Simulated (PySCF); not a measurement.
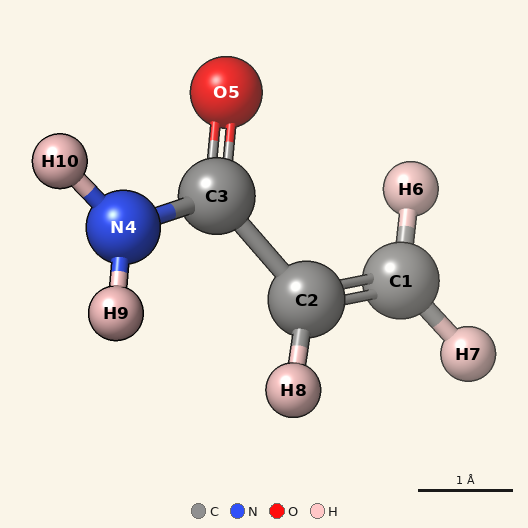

Orthographic view. Distant atoms are faded towards the background colour. The geometry was computed by an optimisation with PBE0-D3(BJ)/def2-SVP. No frequency run is at hand to confirm it as a minimum.

Give the geometry as a Z-matrix, atoms in numerical order, with these reference atoms: 2 to 1; 3 to 2, 1; 4 to 3, 2, 1; 5 to 3, 4, 2; 6 to 1, 2, 3; 7 to 1, 6, 2; 8 to 2, 1, 7; 9 to 4, 3, 5; 10 to 4, 9, 3.

```
C  
C    1   1.333
C    2   1.495   1   120.0
N    3   1.360   2   114.5   1   178.8
O    3   1.215   4   122.6   2   180.0
H    1   1.094   2   119.1   3    -0.3
H    1   1.092   6   118.9   2   179.9
H    2   1.096   1   121.1   7    -0.1
H    4   1.009   3   122.5   5  -179.4
H    4   1.011   9   119.2   3  -179.2
```

Cost: the PBE0-D3(BJ)/def2-SVP geometry optimisation behind this (10 atoms in its input) took 14 s of wall time on one thread (processor not recorded).
